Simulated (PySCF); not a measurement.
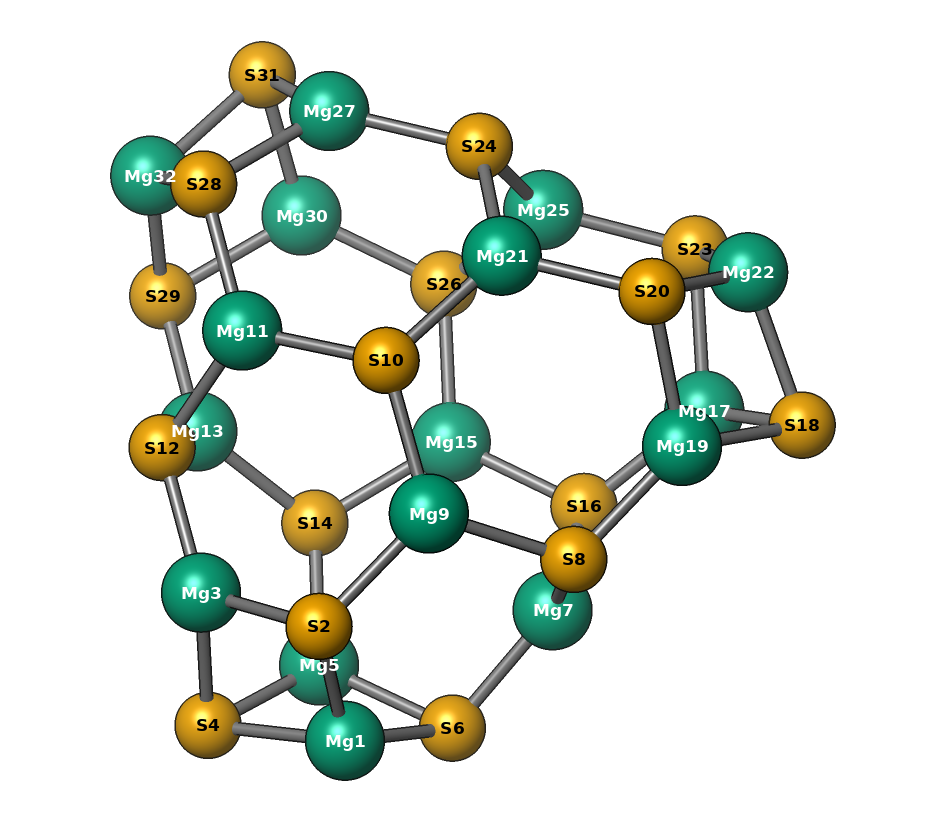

The geometry was computed by an optimisation with GFN1-xTB. No frequency run is at hand to confirm it as a minimum. Properties computed with delta-SCF UKS SCAN, pcX-2 on the ionised atom, pcseg-1 elsewhere, spin-free X2C (atomic blocks) (PySCF 2.14.0).

Give the core-electron binding energies (to vacuum; p and d levels without spin–orbit splitting) of S8 1s, S8 2p, S23 1s, S23 2p.

```tsv
atom	level	binding energy (eV)
S8	1s	2475.0
S8	2p	167.8
S23	1s	2474.9
S23	2p	167.6
```

The geometry is semi-empirical. Around Mg such bond lengths and angles can be off by a tenth of an ångström or more and by several degrees, and values that hang on the shape move with them.

Run time: the PySCF run behind this (32 atoms in its input) took 5.8 min on 2 threads of Arm Neoverse N1, with a peak memory of 1.4 GiB. The host was shared with other jobs, which can slow a run.
